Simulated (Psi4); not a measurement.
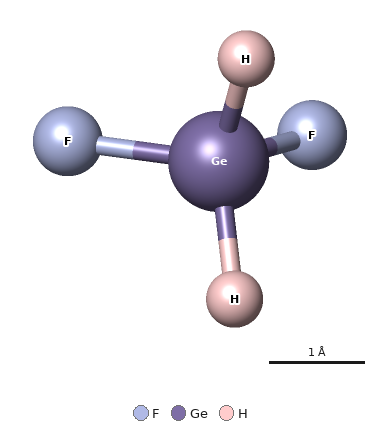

The structure as given in the input (ball-and-stick view, seen at a tilt). Sticks mark near contacts.

**Frequency calculation of GeH₂F₂ (part 1 of 2)**

GeH₂F₂, computed with HF/def2-TZVP, RHF (Psi4 1.11).

The run did not end well. The geometry was optimised with hf/def2-TZVP.

**Input file (job.py)**
```python
import psi4

psi4.set_memory(1600000000)
psi4.set_num_threads(1)
psi4.set_output_file('psi4.out', False)

m = psi4.geometry("""
0 1
F
Ge 1 1.699578
F 2 1.699577 1 104.70152
H 2 1.52009 3 108.3726 1 115.49985
H 2 1.52009 4 117.86921 3 -123.4578
units angstrom
""")

psi4.set_options({
    'basis': 'def2-TZVP',
    't': 600.0,
})

energy_value = psi4.frequency("scf", molecule=m)
print(f'total energy {energy_value:.8f} hartree = {energy_value * 27.211386:.5f} eV')
for k in ('ZPVE', 'ENTHALPY', 'GIBBS FREE ENERGY'):
    print(f'{k}: {psi4.variable(k):.8f} Eh')
```

Hardware: 1 thread of AMD EPYC (Zen 5), 192 GiB of memory available, shared host.

Command:
```bash
python job.py
```

**What the program printed**
```
Psi4 1.11 release

gradient() will perform analytic gradient computation.

   => Loading Basis Set <=

    Name: DEF2-TZVP
    Role: ORBITAL
    Keyword: BASIS

         ---------------------------------------------------------
                                   SCF
                              RHF Reference
                        1 Threads,   1525 MiB Core
         ---------------------------------------------------------

  ==> Geometry <==

    Molecular point group: c1
    Full point group: C1

    Geometry (in Angstrom), charge = 0, multiplicity = 1:

       Center              X                  Y                   Z               Mass
    ------------   -----------------  -----------------  -----------------  -----------------
         F           -0.000000004253     0.263138336735    -1.496573556813    18.998403162730
         GE          -0.000000004253     0.263138336735     0.203004443187    73.921177761000
         F           -0.000000004253    -1.380796246686     0.634329221471    18.998403162730
         H           -1.302076783407     0.884190855865     0.682132231749     1.007825032230
         H            1.302077255744     0.884191302484     0.682130346091     1.007825032230

  Running in c1 symmetry.

  Rotational constants: A =      0.51046  B =      0.23341  C =      0.17130 [cm^-1]
  Rotational constants: A =  15303.30201  B =   6997.51881  C =   5135.33422 [MHz]
  Nuclear repulsion =  225.042306681548979

  Charge       = 0
  Multiplicity = 1
  Electrons    = 52
  Nalpha       = 26
  Nbeta        = 26

  ==> Algorithm <==

  SCF Algorithm Type is DF.
  DIIS enabled.
  MOM disabled.
  Fractional occupation disabled.
  Guess Type is SAD.
  Energy threshold   = 1.00e-08
  Density threshold  = 1.00e-08
  Integral threshold = 1.00e-12

  ==> Primary Basis <==

  Basis Set: DEF2-TZVP
    Blend: DEF2-TZVP
    Number of shells: 46
    Number of basis functions: 122
    Number of Cartesian functions: 139
    Spherical Harmonics?: true
    Max angular momentum: 3

   => Loading Basis Set <=

    Name: (DEF2-TZVP AUX)
    Role: JKFIT
    Keyword: DF_BASIS_SCF

  ==> Integral Setup <==

  DFHelper Memory: AOs need 0.055 GiB; user supplied 1.118 GiB.
  SCF_SUBTYPE=INCORE selected. In-core MEM_DF algorithm will be used.
  Using in-core AOs.

  ==> MemDFJK: Density-Fitted J/K Matrices <==

    J tasked:                   Yes
    K tasked:                   Yes
    wK tasked:                   No
    Memory [MiB]:              1144
    Algorithm:                 Core
    Schwarz Cutoff:           1E-12
    Mask sparsity (%):       1.7468
    Fitting Condition:        1E-10

   => Auxiliary Basis Set <=

  Basis Set: (DEF2-TZVP AUX)
    Blend: DEF2-UNIVERSAL-JKFIT
    Number of shells: 122
    Number of basis functions: 456
    Number of Cartesian functions: 597
    Spherical Harmonics?: true
    Max angular momentum: 5

  Minimum eigenvalue in the overlap matrix is 7.5464426683E-03.
  Reciprocal condition number of the overlap matrix is 1.6319876029E-03.
    Using symmetric orthogonalization.

  ==> Pre-Iterations <==

  SCF Guess: Superposition of Atomic Densities via on-the-fly atomic UHF (no occupation information).

   -------------------------
    Irrep   Nso     Nmo
   -------------------------
     A        122     122
   -------------------------
    Total     122     122
   -------------------------

  ==> Iterations <==

                           Total Energy        Delta E     RMS |[F,P]|

   @DF-RHF iter SAD: -2271.26533391925659   -2.27127e+03   0.00000e+00
   @DF-RHF iter   1: -2274.50768390580333   -3.24235e+00   2.15105e-02 DIIS/ADIIS
   @DF-RHF iter   2: -2275.00500770867347   -4.97324e-01   1.79509e-02 DIIS/ADIIS
   @DF-RHF iter   3: -2275.57289570891271   -5.67888e-01   1.04402e-03 DIIS/ADIIS
   @DF-RHF iter   4: -2275.57641861410775   -3.52291e-03   2.59481e-04 DIIS/ADIIS
   @DF-RHF iter   5: -2275.57670628099322   -2.87667e-04   8.33746e-05 DIIS
   @DF-RHF iter   6: -2275.57675097597485   -4.46950e-05   1.40806e-05 DIIS
   @DF-RHF iter   7: -2275.57675424685476   -3.27088e-06   3.35210e-06 DIIS
   @DF-RHF iter   8: -2275.57675441953370   -1.72679e-07   5.89419e-07 DIIS
   @DF-RHF iter   9: -2275.57675442600203   -6.46833e-09   1.12996e-07 DIIS
   @DF-RHF iter  10: -2275.57675442618529   -1.83263e-10   1.79197e-08 DIIS
   @DF-RHF iter  11: -2275.57675442618847   -3.18323e-12   3.79213e-09 DIIS
  Energy and wave function converged.

  ==> Post-Iterations <==

    Orbital Energies [Eh]
    ---------------------

    Doubly Occupied:

       1A   -405.296798     2A    -52.200409     3A    -46.288831
       4A    -46.288554     5A    -46.288110     6A    -26.277716
       7A    -26.277708     8A     -7.249519     9A     -5.227072
      10A     -5.226124    11A     -5.224535    12A     -1.725018
      13A     -1.712648    14A     -1.700544    15A     -1.698684
      16A     -1.698109    17A     -1.566473    18A     -1.540143
      19A     -0.793947    20A     -0.678226    21A     -0.671634
      22A     -0.671590    23A     -0.641339    24A     -0.625771
      25A     -0.584912    26A     -0.503008

    Virtual:

      27A      0.119628    28A      0.135391    29A      0.151975
      30A      0.215991    31A      0.271173    32A      0.295141
      33A      0.334411    34A      0.373612    35A      0.406039
      36A      0.437774    37A      0.488386    38A      0.533462
      39A      0.563582    40A      0.605181    41A      0.645361
      42A      0.742414    43A      0.760227    44A      0.816446
      45A      0.861343    46A      0.885907    47A      0.902305
      48A      1.040006    49A      1.071870    50A      1.124632
      51A      1.149682    52A      1.153349    53A      1.169351
      54A      1.204334    55A      1.228009    56A      1.263435
      57A      1.281167    58A      1.405207    59A      1.411528
      60A      1.513129    61A      1.592606    62A      2.004627
      63A      2.065533    64A      2.120611    65A      2.191477
      66A      2.330305    67A      2.339681    68A      2.360507
      69A      2.365684    70A      2.516928    71A      2.558664
      72A      2.665904    73A      2.668652    74A      2.713208
      75A      2.740221    76A      2.767097    77A      2.830703
      78A      2.902721    79A      2.966830    80A      3.031951
      81A      3.036161    82A      3.169592    83A      3.182270
      84A      3.220535    85A      3.757238    86A      3.769805
      87A      3.831226    88A      3.834711    89A      3.997480
      90A      4.037657    91A      4.432900    92A      4.487908
      93A      4.762836    94A      5.086906    95A      5.490457
      96A      6.304235    97A      7.390222    98A      7.390877
      99A      7.405903   100A      7.407561   101A      7.407598
     102A      7.411278   103A      7.412516   104A      7.434196
     105A      7.449900   106A      7.451492   107A      7.461013
     108A      7.464061   109A      7.506876   110A      7.510062
     111A      8.892306   112A      8.906245   113A      8.925303
     114A      8.949451   115A      9.157837   116A      9.173746
     117A      9.195403   118A      9.258714   119A      9.475050
     120A      9.527500   121A     58.703658   122A     58.782837

    Final Occupation by Irrep:
              A
    DOCC [    26 ]
    NA   [    26 ]
    NB   [    26 ]

  @DF-RHF Final Energy: -2275.57675442618847

   => Energetics <=

    Nuclear Repulsion Energy =            225.0423066815489790
    One-Electron Energy =               -3623.9232751226122673
    Two-Electron Energy =                1123.3042140148750150
    Total Energy =                      -2275.5767544261884723

Computation Completed

Properties will be evaluated at   0.000000,   0.000000,   0.000000 [a0]

Properties computed using the SCF density matrix

 Multipole Moments:

 ------------------------------------------------------------------------------------
     Multipole            Electronic (a.u.)      Nuclear  (a.u.)        Total (a.u.)
 ------------------------------------------------------------------------------------

 L = 1.  Multiply by 2.5417464519 to convert [e a0] to [Debye]
 Dipole X            :         -0.0000008            0.0000005           -0.0000003
 Dipole Y            :          0.6015893            0.2454523            0.8470416
 Dipole Z            :          0.4641101            0.1893614            0.6534715
 Magnitude           :                                                    1.0698151

 ------------------------------------------------------------------------------------

	total time  =          1 seconds =       0.02 minutes

         ------------------------------------------------------------
                                   SCF GRAD
         ------------------------------------------------------------

  ==> Geometry <==

    Molecular point group: c1
    Full point group: C1

    Geometry (in Angstrom), charge = 0, multiplicity = 1:

       Center              X                  Y                   Z               Mass
    ------------   -----------------  -----------------  -----------------  -----------------
         F           -0.000000004253     0.263138336735    -1.496573556813    18.998403162730
         GE          -0.000000004253     0.263138336735     0.203004443187    73.921177761000
         F           -0.000000004253    -1.380796246686     0.634329221471    18.998403162730
         H           -1.302076783407     0.884190855865     0.682132231749     1.007825032230
         H            1.302077255744     0.884191302484     0.682130346091     1.007825032230

  Nuclear repulsion =  225.042306681548979

  ==> Basis Set <==

  Basis Set: DEF2-TZVP
    Blend: DEF2-TZVP
    Number of shells: 46
    Number of basis functions: 122
    Number of Cartesian functions: 139
    Spherical Harmonics?: true
    Max angular momentum: 3

  ==> DFJKGrad: Density-Fitted SCF Gradients <==

    Gradient:                    1
    J tasked:                  Yes
    K tasked:                  Yes
    wK tasked:                  No
    Integrals threads:           1
    Memory [MiB]:             1144
    Schwarz Cutoff:          1E-12
    Fitting Condition:       1E-10

   => Auxiliary Basis Set <=

  Basis Set: (DEF2-TZVP AUX)
    Blend: DEF2-UNIVERSAL-JKFIT
    Number of shells: 122
    Number of basis functions: 456
    Number of Cartesian functions: 597
    Spherical Harmonics?: true
    Max angular momentum: 5
```

The Psi4 run behind this (5 atoms in its input) lasted 4.8 s of wall time on one thread of AMD EPYC 9R45 (Zen 5). The machine was shared with other jobs.
